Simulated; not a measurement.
```sh
dft run in.yaml --threads 2 --pin off --events-out ev --progress --plain --max-ram 4352MiB
```

```yaml
crystal:
  periodic: [false, false, false]
  atoms:
    - {symbol: Cl, position_ang: [0.216530, -0.572257, 0.814471]}
    - {symbol: Si, position_ang: [-1.513742, 0.114161, -0.070054]}
    - {symbol: Cl, position_ang: [-1.085297, -0.161265, -2.173592]}
    - {symbol: H, position_ang: [2.274130, 0.413380, 1.555159]}
basis:
  gaussian: {orbitals: "def2-TZVPPD.json"}
total_charge: -1
hamiltonian: {xc: r2scan, dispersion: d4}
```

Work out the structure from the coordinates.

Formula Cl2HSi(-). Judged by distances it falls into 2 fragments: SiCl2, H. This geometry has C1 symmetry. Coordination: 1 Si bent.

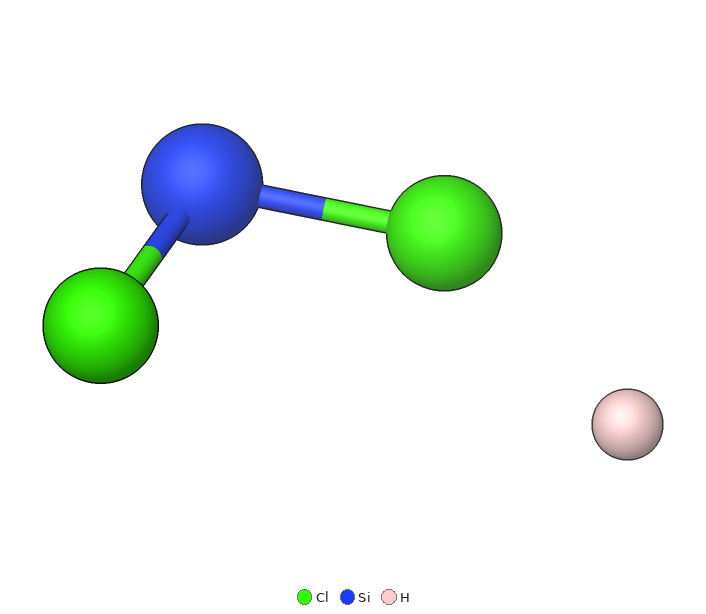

Run time: the r2SCAN-D4/def2-TZVPPD run behind this (4 atoms in its input) needed 3.8 s of wall time on 2 threads of Arm Neoverse V1. The host was shared with other jobs. The program was a development build.
